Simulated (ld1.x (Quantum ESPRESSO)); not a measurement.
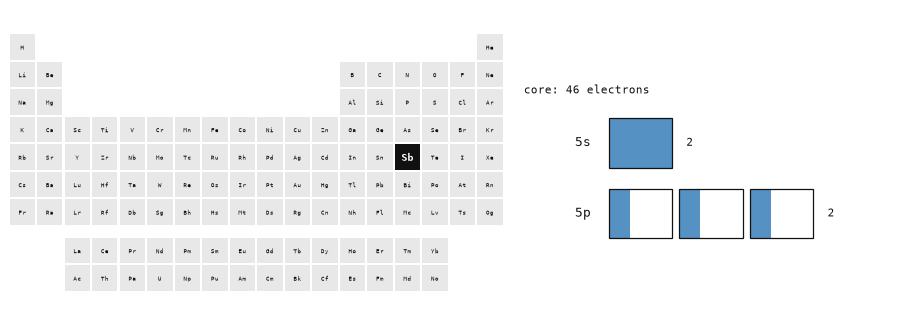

Left, the place of antimony in the periodic table; right, the valence shells of the reference configuration: a box for each of the 2l + 1 orbitals, shaded by the share of the shell that is filled, with the electron count at the right.

**Pseudopotential generation: Sb (part 1 of 2)**

- system: antimony (Sb, Z = 51), core [Kr] 4d10, reference valence 5s2 5p2 (an ion of charge +1), valence charge 5.
- method: TM potential, LDA (PZ), scalar-relativistic, made with ld1.x (Quantum ESPRESSO) 7.5

## The input
```
 &input
   title='Sb', zed=51., rel=1, dft='PZ', iswitch=3,
   config='[Kr] 4d10 5s2 5p2 5d-2',
   nld=3, rlderiv=1.90, eminld=-4.0, emaxld=5.0, deld=0.02
 /
 &inputp
   pseudotype=2, tm=.true., lloc=-1, rcloc=1.75,
   nlcc=.true., rcore=1.05,
   file_pseudopw='Sb.UPF', file_wfcaegen='ae.wfc', file_wfcncgen='nc.wfc', file_beta='beta', file_chi='chi'
 /
3
5S  1  0   2.00   0.00  1.75  1.75  0.0
5P  2  1   2.00   0.00  1.70  1.70  0.0
5D  3  2  -2.00   0.25  1.70  1.70  0.0
 &test
   configts(1)='5s2 5p2'
 /
```

## Input of the test run
```
 &input
   title='Sb', zed=51., rel=1, dft='PZ', iswitch=2,
   config='[Kr] 4d10 5s2 5p2 5d-2'
 /
 &test
   file_pseudo='Sb.UPF', nconf=10,
   configts(1)='5s2 5p2',
   configts(2)='5s2 5p3',
   configts(3)='5s2 5p1',
   configts(4)='5s2 5p0',
   configts(5)='5s1 5p3',
   configts(6)='5s1 5p0',
   configts(7)='5s0 5p5',
   configts(8)='5s2 5p2.5',
   configts(9)='5s2 5p2', lsdts(9)=1,
   configts(10)='5s2 5p3', lsdts(10)=1
 /
```

Hardware: 1 CPU thread, shared host.

Command:
```bash
ld1.x < Sb.in > Sb.out
```

## Log
```
     Program LD1 v.7.5
     --------------------------- All-electron run ----------------------------

     Sb
     scalar relativistic calculation

     atomic number is 51.00
     dft =PZ   lsd =0 sic =0 latt =0  beta=0.20 tr2=1.0E-14
     Exchange-correlation= PZ
                           (   1   1   0   0   0   0   0)
     mesh =1243 r(mesh) =  98.80758 a.u. xmin = -7.00 dx = 0.01250
     1 Ry =  13.60569312 eV, c = 137.03599908

     n l     nl                  e(Ry)          e(Ha)          e(eV)
     1 0     1S 1( 2.00)     -2225.5015     -1112.7507    -30279.4898
     2 0     2S 1( 2.00)      -339.2617      -169.6308     -4615.8902
     2 1     2P 1( 6.00)      -304.8168      -152.4084     -4147.2434
     3 0     3S 1( 2.00)       -66.9826       -33.4913      -911.3451
     3 1     3P 1( 6.00)       -55.7534       -27.8767      -758.5641
     4 0     4S 1( 2.00)       -11.5442        -5.7721      -157.0667
     4 1     4P 1( 6.00)        -8.0975        -4.0488      -110.1726
     3 2     3D 1(10.00)       -38.5667       -19.2834      -524.7271
     4 2     4D 1(10.00)        -3.0938        -1.5469       -42.0930
     5 0     5S 1( 2.00)        -1.5403        -0.7702       -20.9569
     5 1     5P 1( 2.00)        -0.8992        -0.4496       -12.2340

     final scf error:  6.8E-15 reached in  33 iterations

     Etot =  -12951.307776 Ry,   -6475.653888 Ha, -176211.519141 eV

     Ekin =   13542.462092 Ry,    6771.231046 Ha,  184254.583352 eV
     Encl =  -31303.581356 Ry,  -15651.790678 Ha, -425906.921580 eV
     Eh   =    5138.470855 Ry,    2569.235428 Ha,   69912.457581 eV
     Exc  =    -328.659367 Ry,    -164.329684 Ha,   -4471.638493 eV

     normalization and overlap integrals

     s(1S/1S) =  1.000000  <r> =   0.0284  <r2> =    0.0011  r(max) =   0.0184
     s(2S/2S) =  1.000000  <r> =   0.1227  <r2> =    0.0178  r(max) =   0.1034
     s(2P/2P) =  1.000000  <r> =   0.1072  <r2> =    0.0140  r(max) =   0.0826
     s(3S/3S) =  1.000000  <r> =   0.3311  <r2> =    0.1253  r(max) =   0.2991
     s(3P/3P) =  1.000000  <r> =   0.3292  <r2> =    0.1257  r(max) =   0.2954
     s(4S/4S) =  1.000000  <r> =   0.7906  <r2> =    0.7074  r(max) =   0.7266
     s(4P/4P) =  1.000000  <r> =   0.8523  <r2> =    0.8299  r(max) =   0.7639
     s(3D/3D) =  1.000000  <r> =   0.3056  <r2> =    0.1108  r(max) =   0.2449
     s(4D/4D) =  1.000000  <r> =   1.0298  <r2> =    1.2532  r(max) =   0.8442
     s(5S/5S) =  1.000000  <r> =   2.1500  <r2> =    5.2301  r(max) =   1.8555
     s(5P/5P) =  1.000000  <r> =   2.6560  <r2> =    8.0520  r(max) =   2.2382

     ------------------------ End of All-electron run ------------------------

     --------------------- Generating NC pseudopotential ---------------------

      Generating local potential from pseudized AE potential:
      Matching radius rcloc =   1.7500

      Local pseudo, rcloc= 1.765 Estimated cut-off energy=     7.76 Ry

      Computing core charge for nlcc:

       r > 1.06 : true rho core
       r < 1.06 : rho core = a sin(br)/r    a=  25.96  b=   2.36

      Integrated core pseudo-charge :  17.88

      Wfc   5S  rcut= 1.765  Using Troullier-Martins method

      Wfc   5P  rcut= 1.679  Using Troullier-Martins method

      Wfc   5D  rcut= 1.679  Using Troullier-Martins method

     ------------------- End of pseudopotential generation -------------------

     --------------------------- All-electron run ----------------------------

     Sb
     scalar relativistic calculation

     atomic number is 51.00
     dft =PZ   lsd =0 sic =0 latt =0  beta=0.20 tr2=1.0E-14
     Exchange-correlation= PZ
                           (   1   1   0   0   0   0   0)
     mesh =1243 r(mesh) =  98.80758 a.u. xmin = -7.00 dx = 0.01250
     1 Ry =  13.60569312 eV, c = 137.03599908

     n l     nl                  e(Ry)          e(Ha)          e(eV)
     1 0     1S 1( 2.00)     -2225.5015     -1112.7507    -30279.4898
     2 0     2S 1( 2.00)      -339.2617      -169.6308     -4615.8902
     2 1     2P 1( 6.00)      -304.8168      -152.4084     -4147.2434
     3 0     3S 1( 2.00)       -66.9826       -33.4913      -911.3451
     3 1     3P 1( 6.00)       -55.7534       -27.8767      -758.5641
     4 0     4S 1( 2.00)       -11.5442        -5.7721      -157.0667
     4 1     4P 1( 6.00)        -8.0975        -4.0488      -110.1726
     3 2     3D 1(10.00)       -38.5667       -19.2834      -524.7271
     4 2     4D 1(10.00)        -3.0938        -1.5469       -42.0930
     5 0     5S 1( 2.00)        -1.5403        -0.7702       -20.9569
     5 1     5P 1( 2.00)        -0.8992        -0.4496       -12.2340

     final scf error:  6.8E-15 reached in  33 iterations

     Etot =  -12951.307776 Ry,   -6475.653888 Ha, -176211.519141 eV

     Ekin =   13542.462092 Ry,    6771.231046 Ha,  184254.583352 eV
     Encl =  -31303.581356 Ry,  -15651.790678 Ha, -425906.921580 eV
     Eh   =    5138.470855 Ry,    2569.235428 Ha,   69912.457581 eV
     Exc  =    -328.659367 Ry,    -164.329684 Ha,   -4471.638493 eV

     normalization and overlap integrals

     s(1S/1S) =  1.000000  <r> =   0.0284  <r2> =    0.0011  r(max) =   0.0184
     s(2S/2S) =  1.000000  <r> =   0.1227  <r2> =    0.0178  r(max) =   0.1034
     s(2P/2P) =  1.000000  <r> =   0.1072  <r2> =    0.0140  r(max) =   0.0826
     s(3S/3S) =  1.000000  <r> =   0.3311  <r2> =    0.1253  r(max) =   0.2991
     s(3P/3P) =  1.000000  <r> =   0.3292  <r2> =    0.1257  r(max) =   0.2954
     s(4S/4S) =  1.000000  <r> =   0.7906  <r2> =    0.7074  r(max) =   0.7266
     s(4P/4P) =  1.000000  <r> =   0.8523  <r2> =    0.8299  r(max) =   0.7639
     s(3D/3D) =  1.000000  <r> =   0.3056  <r2> =    0.1108  r(max) =   0.2449
     s(4D/4D) =  1.000000  <r> =   1.0298  <r2> =    1.2532  r(max) =   0.8442
     s(5S/5S) =  1.000000  <r> =   2.1500  <r2> =    5.2301  r(max) =   1.8555
     s(5P/5P) =  1.000000  <r> =   2.6560  <r2> =    8.0520  r(max) =   2.2382

     ------------------------ End of All-electron run ------------------------

     Computing logarithmic derivative in   1.89069
     Computing logarithmic derivative in   1.89069
     Computing the partial wave expansion
     R is outside the sphere for l=    0 j= 0.00
     R is outside the sphere for l=    1 j= 0.00
     R is outside the sphere for l=    2 j= 0.00

     ---------------------- Testing the pseudopotential ----------------------

     Sb
     scalar relativistic calculation

     atomic number is 51.00   valence charge is  5.00
     dft =PZ   lsd =0 sic =0 latt =0  beta=0.20 tr2=1.0E-14
     mesh =1243 r(mesh) =  98.80758 xmin = -7.00 dx = 0.01250

     n l     nl             e AE (Ry)        e PS (Ry)    De AE-PS (Ry)
     1 0     5S   1( 2.00)       -1.54031       -1.54031        0.00000
     2 1     5P   1( 2.00)       -0.89919       -0.89918       -0.00001

     eps = 3.1E-16  iter =  4

     Etot =  -12951.307776 Ry,   -6475.653888 Ha, -176211.519141 eV
     Etotps =   -43.986361 Ry,     -21.993181 Ha,    -598.464930 eV

     Ekin =       3.009859 Ry,       1.504930 Ha,      40.951219 eV
     Encl =     -19.219742 Ry,      -9.609871 Ha,    -261.497915 eV
     Ehrt =       5.991992 Ry,       2.995996 Ha,      81.525201 eV
     Ecxc =     -36.540130 Ry,     -18.270065 Ha,    -497.153793 eV
     (Ecc =     -33.487631 Ry,     -16.743816 Ha,    -455.622435 eV)
     Epseu=       2.771660 Ry,       1.385830 Ha,      37.710359 eV

     ---------------------- End of pseudopotential test ----------------------
```

## Output of the test run (extracts)
```
     ---------------------- Testing the pseudopotential ----------------------

     Sb
     scalar relativistic calculation

     atomic number is 51.00   valence charge is  5.00
     dft =PZ   lsd =0 sic =0 latt =0  beta=0.20 tr2=1.0E-14
     mesh =1243 r(mesh) =  98.80758 xmin = -7.00 dx = 0.01250

     n l     nl             e AE (Ry)        e PS (Ry)    De AE-PS (Ry)
     1 0     5S   1( 2.00)       -1.54031       -1.54031        0.00000
     2 1     5P   1( 2.00)       -0.89919       -0.89918       -0.00001

     eps = 3.4E-16  iter =  3

     Etot =  -12951.307777 Ry,   -6475.653888 Ha, -176211.519150 eV
     Etotps =   -43.986361 Ry,     -21.993180 Ha,    -598.464927 eV

     Ekin =       3.009859 Ry,       1.504930 Ha,      40.951222 eV
     Encl =     -19.219742 Ry,      -9.609871 Ha,    -261.497917 eV
     Ehrt =       5.991992 Ry,       2.995996 Ha,      81.525201 eV
     Ecxc =     -36.540130 Ry,     -18.270065 Ha,    -497.153793 eV
     (Ecc =     -33.487631 Ry,     -16.743816 Ha,    -455.622435 eV)
     Epseu=       2.771660 Ry,       1.385830 Ha,      37.710359 eV

     ---------------------- End of pseudopotential test ----------------------

     ---------------------- Testing the pseudopotential ----------------------

     Sb
     scalar relativistic calculation

     atomic number is 51.00   valence charge is  5.00
     dft =PZ   lsd =0 sic =0 latt =0  beta=0.20 tr2=1.0E-14
     mesh =1243 r(mesh) =  98.80758 xmin = -7.00 dx = 0.01250

     n l     nl             e AE (Ry)        e PS (Ry)    De AE-PS (Ry)
     1 0     5S   1( 2.00)       -0.96200       -0.96094       -0.00106
     2 1     5P   1( 3.00)       -0.36739       -0.36732       -0.00008

     eps = 4.2E-15  iter =  7

     Etot =  -12951.934048 Ry,   -6475.967024 Ha, -176220.040001 eV
     Etotps =   -44.612609 Ry,     -22.306304 Ha,    -606.985461 eV
     dEtot_ae =      -0.626271 Ry
     dEtot_ps =      -0.626248 Ry,   Delta E=      -0.000023 Ry

     Ekin =       3.352176 Ry,       1.676088 Ha,      45.608684 eV
     Encl =     -22.446098 Ry,     -11.223049 Ha,    -305.394721 eV
     Ehrt =       8.599615 Ry,       4.299807 Ha,     117.003720 eV
     Ecxc =     -37.040600 Ry,     -18.520300 Ha,    -503.963040 eV
     (Ecc =     -33.487631 Ry,     -16.743816 Ha,    -455.622435 eV)
     Epseu=       2.922298 Ry,       1.461149 Ha,      39.759896 eV

     ---------------------- End of pseudopotential test ----------------------

     ---------------------- Testing the pseudopotential ----------------------

     Sb
     scalar relativistic calculation

     atomic number is 51.00   valence charge is  5.00
     dft =PZ   lsd =0 sic =0 latt =0  beta=0.20 tr2=1.0E-14
     mesh =1243 r(mesh) =  98.80758 xmin = -7.00 dx = 0.01250

     n l     nl             e AE (Ry)        e PS (Ry)    De AE-PS (Ry)
     1 0     5S   1( 2.00)       -2.19172       -2.19612        0.00440
     2 1     5P   1( 1.00)       -1.50031       -1.50382        0.00350

     eps = 2.3E-17  iter =  7

     Etot =  -12950.113182 Ry,   -6475.056591 Ha, -176195.265860 eV
     Etotps =   -42.790187 Ry,     -21.395094 Ha,    -582.190160 eV
     dEtot_ae =       1.194595 Ry
     dEtot_ps =       1.196173 Ry,   Delta E=      -0.001579 Ry

     Ekin =       2.443678 Ry,       1.221839 Ha,      33.247928 eV
     Encl =     -15.384068 Ry,      -7.692034 Ha,    -209.310904 eV
     Ehrt =       3.649893 Ry,       1.824946 Ha,      49.659322 eV
     Ecxc =     -35.938068 Ry,     -17.969034 Ha,    -488.962329 eV
     (Ecc =     -33.487631 Ry,     -16.743816 Ha,    -455.622435 eV)
     Epseu=       2.438378 Ry,       1.219189 Ha,      33.175824 eV

     ---------------------- End of pseudopotential test ----------------------

     ---------------------- Testing the pseudopotential ----------------------

     Sb
     scalar relativistic calculation

     atomic number is 51.00   valence charge is  5.00
     dft =PZ   lsd =0 sic =0 latt =0  beta=0.20 tr2=1.0E-14
     mesh =1243 r(mesh) =  98.80758 xmin = -7.00 dx = 0.01250

     n l     nl             e AE (Ry)        e PS (Ry)    De AE-PS (Ry)
     1 0     5S   1( 2.00)       -2.89570       -2.89570        0.00000
     2 1     5P   1( 0.00)       -2.15062       -2.15062        0.00000

     eps = 1.1E-29  iter =  3

     Etot =  -12948.291508 Ry,   -6474.145754 Ha, -176170.480726 eV
     Etotps =   -39.279025 Ry,     -19.639513 Ha,    -534.418363 eV
     dEtot_ae =       3.016269 Ry
     dEtot_ps =       4.707336 Ry,   Delta E=      -1.691067 Ry

     Ekin =      -5.791394 Ry,      -2.895697 Ha,     -78.795928 eV
     Encl =       0.000000 Ry,       0.000000 Ha,       0.000000 eV
     Ehrt =       0.000000 Ry,       0.000000 Ha,       0.000000 eV
     Ecxc =     -33.487631 Ry,     -16.743816 Ha,    -455.622435 eV
     (Ecc =     -33.487631 Ry,     -16.743816 Ha,    -455.622435 eV)

     ---------------------- End of pseudopotential test ----------------------

     ---------------------- Testing the pseudopotential ----------------------

     Sb
     scalar relativistic calculation

     atomic number is 51.00   valence charge is  5.00
     dft =PZ   lsd =0 sic =0 latt =0  beta=0.20 tr2=1.0E-14
     mesh =1243 r(mesh) =  98.80758 xmin = -7.00 dx = 0.01250

     n l     nl             e AE (Ry)        e PS (Ry)    De AE-PS (Ry)
     1 0     5S   1( 1.00)       -1.60138       -1.60264        0.00126
     2 1     5P   1( 3.00)       -0.94626       -0.94681        0.00055

     eps = 2.7E-16  iter =  7

     Etot =  -12950.659650 Ry,   -6475.329825 Ha, -176202.700943 eV
     Etotps =   -43.337747 Ry,     -21.668874 Ha,    -589.640090 eV
     dEtot_ae =       0.648126 Ry
     dEtot_ps =       0.648614 Ry,   Delta E=      -0.000487 Ry

     Ekin =       3.415135 Ry,       1.707567 Ha,      46.465277 eV
     Encl =     -18.599286 Ry,      -9.299643 Ha,    -253.056173 eV
     Ehrt =       5.781279 Ry,       2.890639 Ha,      78.658304 eV
     Ecxc =     -36.396890 Ry,     -18.198445 Ha,    -495.204913 eV
     (Ecc =     -33.487631 Ry,     -16.743816 Ha,    -455.622435 eV)
     Epseu=       2.462015 Ry,       1.231007 Ha,      33.497416 eV

     ---------------------- End of pseudopotential test ----------------------

     ---------------------- Testing the pseudopotential ----------------------

     Sb
     scalar relativistic calculation

     atomic number is 51.00   valence charge is  5.00
     dft =PZ   lsd =0 sic =0 latt =0  beta=0.20 tr2=1.0E-14
     mesh =1243 r(mesh) =  98.80758 xmin = -7.00 dx = 0.01250

     n l     nl             e AE (Ry)        e PS (Ry)    De AE-PS (Ry)
     1 0     5S   1( 1.00)       -3.69799       -3.69799        0.00000
     2 1     5P   1( 0.00)       -2.89061       -3.74705        0.85644  !

     eps = 1.2E-29  iter =  3

     Etot =  -12944.997608 Ry,   -6472.498804 Ha, -176125.664938 eV
     Etotps =   -37.185624 Ry,     -18.592812 Ha,    -505.936185 eV
     dEtot_ae =       6.310168 Ry
     dEtot_ps =       6.800737 Ry,   Delta E=      -0.490569 Ry

     Ekin =      -3.697992 Ry,      -1.848996 Ha,     -50.313750 eV
     Encl =       0.000000 Ry,       0.000000 Ha,       0.000000 eV
     Ehrt =       0.000000 Ry,       0.000000 Ha,       0.000000 eV
     Ecxc =     -33.487631 Ry,     -16.743816 Ha,    -455.622435 eV
     (Ecc =     -33.487631 Ry,     -16.743816 Ha,    -455.622435 eV)

     ---------------------- End of pseudopotential test ----------------------

     ---------------------- Testing the pseudopotential ----------------------

     Sb
     scalar relativistic calculation

     atomic number is 51.00   valence charge is  5.00
     dft =PZ   lsd =0 sic =0 latt =0  beta=0.20 tr2=1.0E-14
     mesh =1243 r(mesh) =  98.80758 xmin = -7.00 dx = 0.01250

     n l     nl             e AE (Ry)        e PS (Ry)    De AE-PS (Ry)
     1 0     5S   1( 0.00)       -1.07588       -1.07709        0.00120
     2 1     5P   1( 5.00)       -0.44785       -0.44801        0.00016

     eps = 5.2E-15  iter =  9

     Etot =  -12950.710604 Ry,   -6475.355302 Ha, -176203.394208 eV
     Etotps =   -43.388284 Ry,     -21.694142 Ha,    -590.327676 eV
     dEtot_ae =       0.597172 Ry
     dEtot_ps =       0.598077 Ry,   Delta E=      -0.000905 Ry

     Ekin =       4.150732 Ry,       2.075366 Ha,      56.473592 eV
     Encl =     -21.233783 Ry,     -10.616891 Ha,    -288.900330 eV
     Ehrt =       8.168972 Ry,       4.084486 Ha,     111.144522 eV
     Ecxc =     -36.776905 Ry,     -18.388453 Ha,    -500.375286 eV
     (Ecc =     -33.487631 Ry,     -16.743816 Ha,    -455.622435 eV)
     Epseu=       2.302700 Ry,       1.151350 Ha,      31.329825 eV

     ---------------------- End of pseudopotential test ----------------------

     ---------------------- Testing the pseudopotential ----------------------

     Sb
     scalar relativistic calculation

     atomic number is 51.00   valence charge is  5.00
     dft =PZ   lsd =0 sic =0 latt =0  beta=0.20 tr2=1.0E-14
     mesh =1243 r(mesh) =  98.80758 xmin = -7.00 dx = 0.01250

     n l     nl             e AE (Ry)        e PS (Ry)    De AE-PS (Ry)
     1 0     5S   1( 2.00)       -1.24024       -1.23946       -0.00079
     2 1     5P   1( 2.50)       -0.62301       -0.62277       -0.00025

     eps = 4.6E-15  iter =  7

     Etot =  -12951.687450 Ry,   -6475.843725 Ha, -176216.684864 eV
     Etotps =   -44.366047 Ry,     -22.183024 Ha,    -603.630822 eV
     dEtot_ae =      -0.379673 Ry
     dEtot_ps =      -0.379686 Ry,   Delta E=       0.000013 Ry

     Ekin =       3.208639 Ry,       1.604320 Ha,      43.655762 eV
     Encl =     -20.916059 Ry,     -10.458030 Ha,    -284.577483 eV
     Ehrt =       7.279322 Ry,       3.639661 Ha,      99.040226 eV
     Ecxc =     -36.804871 Ry,     -18.402435 Ha,    -500.755780 eV
     (Ecc =     -33.487631 Ry,     -16.743816 Ha,    -455.622435 eV)
     Epseu=       2.866921 Ry,       1.433461 Ha,      39.006452 eV

     ---------------------- End of pseudopotential test ----------------------

     ---------------------- Testing the pseudopotential ----------------------

     Sb
     scalar relativistic calculation

     atomic number is 51.00   valence charge is  5.00
     dft =PZ   lsd =1 sic =0 latt =0  beta=0.20 tr2=1.0E-14
     mesh =1243 r(mesh) =  98.80758 xmin = -7.00 dx = 0.01250

     n l     nl             e AE (Ry)        e PS (Ry)    De AE-PS (Ry)
     1 0     5S   1( 1.00)       -1.57409       -1.57434        0.00025
     2 1     5P   1( 2.00)       -0.93426       -0.93433        0.00007
     1 0     5S   2( 1.00)       -1.48844       -1.48977        0.00133
     2 1     5P   2( 0.00)       -0.84484       -0.84593        0.00109

     eps = 5.1E-15  iter =  7

     Etot =  -12951.351223 Ry,   -6475.675612 Ha, -176212.110275 eV
     Etotps =   -44.029350 Ry,     -22.014675 Ha,    -599.049830 eV
     dEtot_ae =      -0.043447 Ry
     dEtot_ps =      -0.042990 Ry,   Delta E=      -0.000457 Ry

     Ekin =       3.024507 Ry,       1.512253 Ha,      41.150509 eV
     Encl =     -19.234221 Ry,      -9.617110 Ha,    -261.694906 eV
     Ehrt =       6.006102 Ry,       3.003051 Ha,      81.717182 eV
     Ecxc =     -36.586529 Ry,     -18.293264 Ha,    -497.785083 eV
     (Ecc =     -33.487631 Ry,     -16.743816 Ha,    -455.622435 eV)
     Epseu=       2.760790 Ry,       1.380395 Ha,      37.562468 eV

     ---------------------- End of pseudopotential test ----------------------

     ---------------------- Testing the pseudopotential ----------------------

     Sb
     scalar relativistic calculation

     atomic number is 51.00   valence charge is  5.00
     dft =PZ   lsd =1 sic =0 latt =0  beta=0.20 tr2=1.0E-14
     mesh =1243 r(mesh) =  98.80758 xmin = -7.00 dx = 0.01250

     n l     nl             e AE (Ry)        e PS (Ry)    De AE-PS (Ry)
     1 0     5S   1( 1.00)       -0.99735       -0.99635       -0.00100
     2 1     5P   1( 3.00)       -0.40429       -0.40444        0.00015
     1 0     5S   2( 1.00)       -0.88786       -0.88821        0.00034
     2 1     5P   2( 0.00)       -0.29253       -0.29310        0.00057

     eps = 2.1E-15  iter = 14

     Etot =  -12952.014311 Ry,   -6476.007156 Ha, -176221.132047 eV
     Etotps =   -44.692603 Ry,     -22.346301 Ha,    -608.073839 eV
     dEtot_ae =      -0.706535 Ry
     dEtot_ps =      -0.706242 Ry,   Delta E=      -0.000293 Ry

     Ekin =       3.387720 Ry,       1.693860 Ha,      46.092274 eV
     Encl =     -22.509022 Ry,     -11.254511 Ha,    -306.250852 eV
     Ehrt =       8.651877 Ry,       4.325938 Ha,     117.714779 eV
     Ecxc =     -37.135615 Ry,     -18.567807 Ha,    -505.255778 eV
     (Ecc =     -33.487631 Ry,     -16.743816 Ha,    -455.622435 eV)
     Epseu=       2.912438 Ry,       1.456219 Ha,      39.625737 eV

     ---------------------- End of pseudopotential test ----------------------
```

(Continued in part 2.) Outcome of the run: generated, with a ghost state.

The run behind this took 1.6 s (wall time) on one thread (processor not recorded).
